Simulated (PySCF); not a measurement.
C5H6, SMILES `C1=CCC=C1`.

Method: PBE0/6-311+G**; geometry: GFN2-xTB; program: PySCF. No frequency check shows the geometry to be a minimum. The basis has diffuse s and p functions alone, which still leaves polarisabilities too small, most of all across bonds.

Input

```python
import numpy as np
from pyscf import gto, scf, dft
from pyscf.scf import atom_ks, atom_hf
from scipy.linalg import block_diag

def solve(mol, dm0=None, hcore=None):
    mf = (dft.UKS if mol.spin else dft.RKS)(mol, xc='pbe0')
    mf.grids.level = 3
    mf = mf.density_fit(auxbasis='def2-universal-jkfit')
    mf.conv_tol, mf.max_cycle = 1e-8, 80
    if hcore is not None:
        mf.get_hcore = lambda *args: hcore
    mf.kernel(dm0)
    if not mf.converged:
        mf = mf.newton().run(mf.mo_coeff, mf.mo_occ, max_cycle=30)
    assert mf.converged, 'SCF not converged'
    return mf

mol = gto.M(atom='''
C      0.98512     0.72407     0.00015
C     -0.27902     1.16536    -0.00033
C     -1.21227    -0.00013     0.00036
C     -0.27883    -1.16540    -0.00011
C      0.98526    -0.72391     0.00000
H      1.87829     1.32323     0.00064
H     -0.61715     2.18537    -0.00065
H     -1.86218    -0.00013     0.87793
H     -1.86229    -0.00014    -0.87762
H     -0.61676    -2.18535    -0.00053
H      1.87853    -1.32286    -0.00021
''', basis='6-311+g**', charge=0, spin=0, verbose=4)
field = np.array([0.01, 0.0, 0.0])  # atomic units
mol.set_common_orig(mol.atom_charges() @ mol.atom_coords() / mol.atom_charges().sum())
mf = solve(mol)
out = dict(dm0=mf.make_rdm1(), d0=mf.dip_moment(unit='AU'), e0=mf.e_tot)
for name, sign in (('p', 1), ('m', -1)):
    h = mf.get_hcore() + sign * np.einsum('x,xij->ij', field, mol.intor('int1e_r'))
    mi = solve(mol, mf.make_rdm1(), h)
    out.update({'dm' + name: mi.make_rdm1(), 'd' + name: mi.dip_moment(unit='AU'), 'e' + name: mi.e_tot})
# spherically averaged free atoms, for the promolecule
atm = atom_ks.get_atm_nrks(mol, xc='pbe0')
pro = block_diag(*[(atm[a[0]][2] * atm[a[0]][3]) @ atm[a[0]][2].T for a in mol._atom])
np.savez('result.npz', pro=pro, **out)
```

Launched as:

```sh
OMP_NUM_THREADS=1 python input.py
```

The run took 26 s on 1 thread of AMD EPYC 7R43 64-Core Processor (Zen 3) (shared host), peak memory 0.64 GiB.

Partitions, critical points and surface values were worked out afterwards from this run's density.

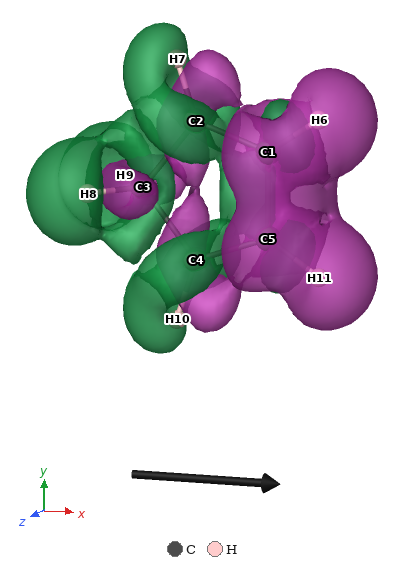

Change of the electron density in a uniform field of 0.51 V/Å along +x (arrow), surfaces at ±0.003 e/Å³ (green: gain, purple: loss).

How large is the response?

Answer. The induced dipole is 1.64 D (along the field); α along this axis, from the fields in both directions, is 65 bohr³ (9.6 Å³).

Which atoms gain and lose the most charge?

Answer. Electrons gather most on H8 and H9 alike (Hirshfeld charge changes by −0.020 e) and leave C1 and C5 alike most (+0.025 e); 0.149 electrons are displaced in all.
